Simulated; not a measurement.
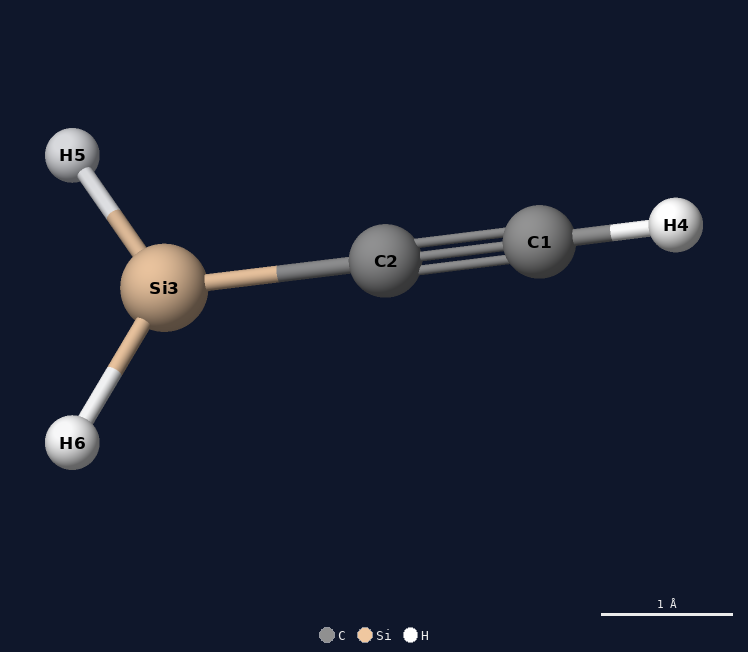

The view is orthographic, and the bar gives the scale. State: charge +1, singlet. The geometry was computed by an optimisation with PBE0-D4/def2-TZVP. No frequency run is at hand to confirm it as a minimum.

Reconstruct the coordinates (Å) as seen: x to the right, y up, z towards the viewer, origin at the mean of the atomic positions.

```xyz
6
C2H3Si
C    1.69   0.21   0.35
C    0.51   0.06   0.10
Si  -1.18  -0.14  -0.24
H    2.74   0.34   0.57
H   -1.88   0.87  -1.04
H   -1.88  -1.33   0.27
```

Run time: the PBE0-D4/def2-TZVP relaxation behind this (6 atoms in its input) needed 8 s on 2 threads of Arm Neoverse V1. The host was shared with other jobs. The program was a development build.
